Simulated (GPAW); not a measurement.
# 1T-NbTe2 monolayer: work function by functional and basis, part 2 of 2

Aim: the work function of both faces of 1T-NbTe2 monolayer, and its spread over functionals and bases.

GPAW 26.7.0; GPAW, PAW setups; layer in a repeated cell with vacuum, relaxation of atoms and in-plane cell (the session's first sound run).

So far, upper work function (eV): step 3 (the slab's potential, PBE, GPAW) 4.61; step 4 (revPBE) 4.50; step 5 (GPAW, PAW setups) 4.82; step 6 (RPBE) 4.50; step 7 (LDA) 4.88.

## 8. Self-consistent run: xc = "vdW-DF2"

Level of this step: GPAW, PAW setups; slab in vacuum (GPAW).

The same geometry under vdW-DF2, to see how far the functional moves the levels against the vacuum (the van der Waals functionals take revPBE setups).

The input, run.py:

```python
import json
import numpy as np
from ase import Atoms
from gpaw import GPAW, PW

slab = Atoms(
    ['Te', 'Nb', 'Te'],
    positions=[
        [1.82342, 1.05275, 7.00000],
        [0.00000, 0.00000, 8.85944],
        [0.00000, 2.10551, 10.71889]],
    cell=[[3.64684, 0.0, 0.0], [-1.82342, 3.15826, 0.0], [0.0, 0.0, 17.7189]],
    pbc=[True, True, False])

slab.calc = GPAW(mode=PW(400), xc='vdW-DF2', kpts={'size': (9, 9, 1), 'gamma': True},
                 occupations={'name': 'fermi-dirac', 'width': 0.05}, nbands='160%',
                 convergence={'density': 1e-05}, maxiter=200,
                 poissonsolver={'dipolelayer': 'xy'},
                 symmetry={'tolerance': 1e-3}, txt='slab.txt')
result = {}
energy = slab.get_potential_energy()
fermi = slab.calc.get_fermi_level()
v = slab.calc.get_electrostatic_potential().mean((0, 1)) - fermi
n = slab.calc.get_pseudo_density().mean((0, 1))
L = slab.cell[2, 2]
z = np.arange(len(v)) * L / len(v)
low, high = slab.positions[:, 2].min(), slab.positions[:, 2].max()
below, above = np.interp([low - 4.8, high + 4.8], z, v)
slopes = [np.interp(x, z, np.gradient(v, z)) for x in (low - 4.8, high + 4.8)]
eps = np.array([[slab.calc.get_eigenvalues(k, s) for k in range(len(slab.calc.get_ibz_k_points()))]
                for s in range(slab.calc.get_number_of_spins())]) - fermi
top, bottom = eps[eps < 0].max(), eps[eps > 0].min()
dipole = slab.get_dipole_moment()[2]
print(f'energy {energy:.4f} eV, Fermi level {fermi:.4f} eV, dipole {dipole:.5f} e A')
print(f'potential 4.8 A off the faces, from the Fermi level: lower {below:.4f} eV, upper {above:.4f} eV')
print(f'slope of the potential there: lower {slopes[0]:.5f}, upper {slopes[1]:.5f} eV/A')
print(f'nearest levels on the mesh: {top:.4f} and {bottom:.4f} eV')
print('magnetic moment', round(slab.get_magnetic_moment(), 3))
result.update(energy=energy, fermi=fermi, dipole=dipole, below=below, above=above, slopes=slopes, edges=[top, bottom],
              z=z.tolist(), v=v.tolist(), n=n.tolist(), positions=slab.positions.tolist(),
              forces=slab.get_forces(apply_constraint=False).tolist(), moments=slab.get_magnetic_moments().tolist())
json.dump(result, open('result.json', 'w'))
```

Started as:

```sh
$ OMP_NUM_THREADS=1 OPENBLAS_NUM_THREADS=1 python run.py
```

Output:

```text
energy -303.5716 eV, Fermi level 0.0508 eV, dipole -0.00066 e A
potential 4.8 A off the faces, from the Fermi level: lower 4.9437 eV, upper 4.9462 eV
slope of the potential there: lower -0.00127, upper 0.00127 eV/A
nearest levels on the mesh: -0.0465 and 0.0227 eV
magnetic moment 0.0
```

Run time: 26 s. Hardware: 1 thread of Intel Xeon Platinum 8375C at 2.90GHz (Ice Lake), shared host; peak memory 0.33 GiB.

This step gave:

```yaml
dipole_along_the_normal: -6.60e-4 e·Å
levels_nearest_the_fermi_level_on_the_mesh: -0.04646, 0.02269 eV from the Fermi level
upper_work_function: 4.946 eV
lower_work_function: 4.944 eV
```

Electrostatic potential energy of an electron (without an applied field's), less the Fermi level, planar mean against z:

| z (Å) | electrostatic potential energy of an electron (without an applied field's), less the Fermi level, planar mean (eV) |
| --- | --- |
| 0 | 4.95 |
| 2 | 4.94 |
| 4 | 4.92 |
| 6 | 0.963 |
| 8 | -4.22 |
| 10 | -5.47 |
| 12 | 3.02 |
| 14 | 4.93 |
| 16 | 4.95 |

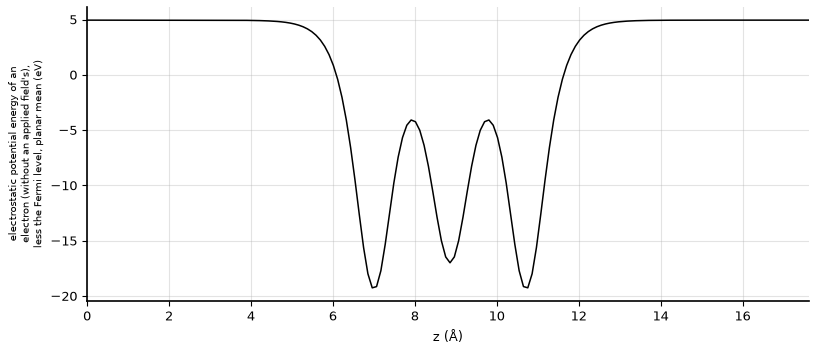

Electrostatic potential energy of an electron (without an applied field's), less the Fermi level, planar mean against z.

The upper face's work function is 4.946 eV, against 4.605 eV in the first plane-wave PBE run at this geometry.

## 9. Real-space grid: mode = "fd"

A real-space grid is a second complete basis, so it checks the plane-wave result.

run.py: that of step 8 with these lines changed.

```diff
@@ -3,3 +3,3 @@
 from ase import Atoms
-from gpaw import GPAW, PW
+from gpaw import GPAW
 
@@ -14,3 +14,3 @@
 
-slab.calc = GPAW(mode=PW(400), xc='vdW-DF2', kpts={'size': (9, 9, 1), 'gamma': True},
+slab.calc = GPAW(mode='fd', h=0.18, xc='PBE', kpts={'size': (9, 9, 1), 'gamma': True},
                  occupations={'name': 'fermi-dirac', 'width': 0.05}, nbands='160%',
```

Output:

```text
energy -18.0161 eV, Fermi level -4.6064 eV, dipole -0.00016 e A
potential 4.8 A off the faces, from the Fermi level: lower 4.6050 eV, upper 4.6075 eV
slope of the potential there: lower -0.00035, upper 0.00035 eV/A
nearest levels on the mesh: -0.0475 and 0.0204 eV
magnetic moment 0.0
```

It took 47 s on 1 thread; peak memory 0.34 GiB.

This step gave:

```yaml
dipole_along_the_normal: -1.62e-4 e·Å
levels_nearest_the_fermi_level_on_the_mesh: -0.04754, 0.02044 eV from the Fermi level
upper_work_function: 4.608 eV
lower_work_function: 4.605 eV
```

The upper face's work function is 4.608 eV, against 4.605 eV in the first plane-wave PBE run at this geometry.

## 10. Atomic orbitals: mode = "lcao"

Atom-centred orbitals end a few angstrom from the surface, which tests how much the density's tail matters.

run.py: that of step 9 with these lines changed.

```diff
@@ -14,4 +14,4 @@
 
-slab.calc = GPAW(mode='fd', h=0.18, xc='PBE', kpts={'size': (9, 9, 1), 'gamma': True},
-                 occupations={'name': 'fermi-dirac', 'width': 0.05}, nbands='160%',
+slab.calc = GPAW(mode='lcao', basis='dzp', h=0.18, xc='PBE', kpts={'size': (9, 9, 1), 'gamma': True},
+                 occupations={'name': 'fermi-dirac', 'width': 0.05}, nbands='120%',
                  convergence={'density': 1e-05}, maxiter=200,
```

Output:

```text
energy -17.0027 eV, Fermi level -4.5030 eV, dipole -0.00016 e A
potential 4.8 A off the faces, from the Fermi level: lower 4.5017 eV, upper 4.5042 eV
slope of the potential there: lower -0.00000, upper 0.00000 eV/A
nearest levels on the mesh: -0.0491 and 0.0232 eV
magnetic moment 0.0
```

Wall time 71 s (1 thread); peak memory 0.25 GiB.

Numbers from this step:

- levels nearest the Fermi level on the mesh: -0.04907, 0.02322 eV from the Fermi level
- upper work function: 4.504 eV
- lower work function: 4.502 eV

The upper face's work function is 4.504 eV, against 4.605 eV in the first plane-wave PBE run at this geometry.

## 11. The ladder

Times are for 1 thread of Intel Xeon Platinum 8375C at 2.90GHz (Ice Lake), shared host. Results by setting:

| no. | run | upper work function (eV) | lower work function (eV) | time | memory (GiB) |
| --- | --- | --- | --- | --- | --- |
| 1 | pw | 4.605 | 4.603 | 15 s | 0.19 |
| 2 | revPBE | 4.502 | 4.499 | 15 s | 0.19 |
| 3 | optPBE vdW | 4.824 | 4.822 | 24 s | 0.33 |
| 4 | RPBE | 4.500 | 4.497 | 15 s | 0.19 |
| 5 | LDA | 4.877 | 4.875 | 14 s | 0.18 |
| 6 | vdW DF2 | 4.946 | 4.944 | 26 s | 0.33 |
| 7 | fd | 4.608 | 4.605 | 47 s | 0.34 |
| 8 | lcao | 4.504 | 4.502 | 71 s | 0.25 |

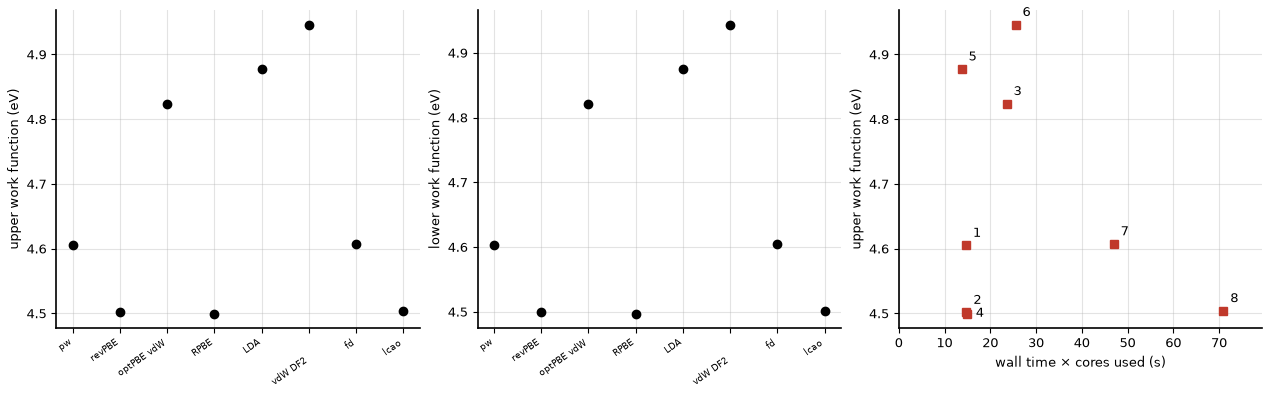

The series as plots; the last panel sets the first result against cost, with the runs numbered as in the table.

## 12. Side by side

Results and costs are gathered.

This step: comparison of work functions, dipole and cost (GPAW 26.7.0).

Ladder, by row:

| step | code | work function, upper (eV) | work function, lower (eV) | dipole (e Å) | wall time (s) | peak memory (GiB) | threads |
| --- | --- | --- | --- | --- | --- | --- | --- |
| pw | GPAW | 4.605 | 4.603 | -6.62e-4 | 14.7 | 0.19 | 1 |
| revPBE | GPAW | 4.502 | 4.499 | -6.60e-4 | 14.79 | 0.19 | 1 |
| optPBE-vdW | GPAW | 4.824 | 4.822 | -6.60e-4 | 23.57 | 0.33 | 1 |
| RPBE | GPAW | 4.5 | 4.497 | -6.59e-4 | 15.02 | 0.19 | 1 |
| LDA | GPAW | 4.877 | 4.875 | -6.71e-4 | 13.74 | 0.18 | 1 |
| vdW-DF2 | GPAW | 4.946 | 4.944 | -6.60e-4 | 25.53 | 0.33 | 1 |
| fd | GPAW | 4.608 | 4.605 | -1.62e-4 | 46.98 | 0.34 | 1 |
| lcao | GPAW | 4.504 | 4.502 | -1.62e-4 | 70.93 | 0.25 | 1 |

## 13. Results

| Item | Value |
| --- | --- |
| work function, both faces | 4.61 eV |
| dipole along the normal | -6.6e-4 e Å, near the numerical noise |

**Reading.** With plane waves and PBE the work function is 4.61 eV on the upper face and 4.60 eV on the lower. Over the sound runs of the table the upper face's work function spans 4.500 (RPBE) to 4.946 eV (vdW-DF2). Atomic orbitals miss the plane-wave value by -0.10 eV, since they describe the tail of the density in the vacuum poorly. The starting lattice was a guess from atomic radii; the relaxation moved it by -11 %. The small printed dipole stands for a step of 10 meV from the lower to the upper face, and the probes find 2.5 meV; values this small are near the numerical noise of both. The cell holds an odd number of electrons, so without spin polarisation it must come out metallic and without a moment, whatever its true state. The layer's cell and atoms come from the relaxation; spin-orbit coupling and temperature are left out.

[Logs are printed without paths, hosts, clocks, repeated set-up lines and the standing remarks that a program may print on its own settings, such as how far it seeks lower states.]

[Hosts, paths, dates, database ids (printed as entryN), source tags and the programs' standing remarks are cut or masked in the printed files.]
